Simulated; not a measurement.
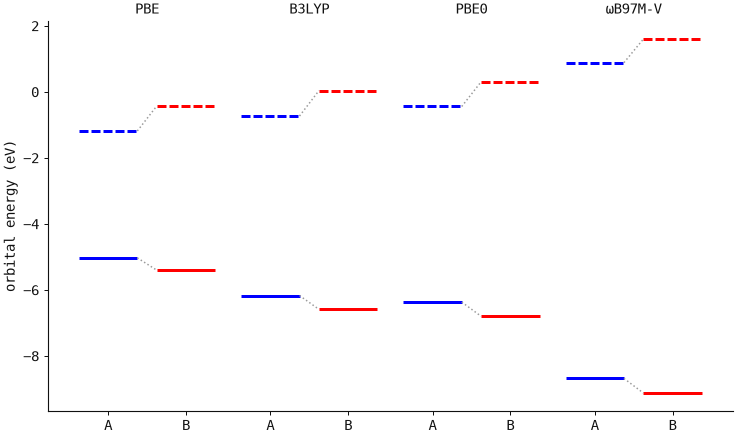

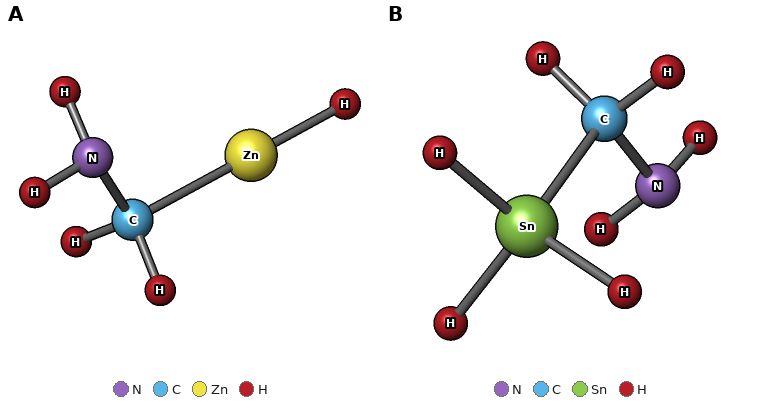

One change: A, CH₅NZn (SMILES N[CH2][ZnH]), becomes B, CH₇NSn (SMILES N[CH2][SnH3]). ZnH on C is replaced by SnH₃. HOMO (solid) and LUMO (dashed) computed in def2-TZVPP at PBE0-D4/def2-TZVP geometries, both minima by their frequencies, gas phase. Empty levels above zero depend strongly on the basis.

What does the change do to HOMO and LUMO?

Answer. PBE: the HOMO falls by 0.37 eV, the LUMO rises by 0.76 eV, and the separation goes from 3.84 to 4.98 eV. B3LYP: the HOMO falls by 0.42 eV, the LUMO rises by 0.77 eV, and the separation goes from 5.44 to 6.63 eV. PBE0: the HOMO falls by 0.43 eV, the LUMO rises by 0.75 eV, and the separation goes from 5.93 to 7.11 eV. ωB97M-V: the HOMO falls by 0.44 eV, the LUMO rises by 0.72 eV, and the separation goes from 9.57 to 10.73 eV.

Do the functionals agree on the effect?

Answer. They agree on the direction for both levels; the HOMO shift lies between −0.44 and −0.37 eV and the LUMO shift between 0.72 and 0.77 eV, while the separations themselves differ by up to 5.7 eV between functionals.

Known limits of this run: core potentials past krypton; spin-orbit coupling is left out, and with Sn it can shift these values.
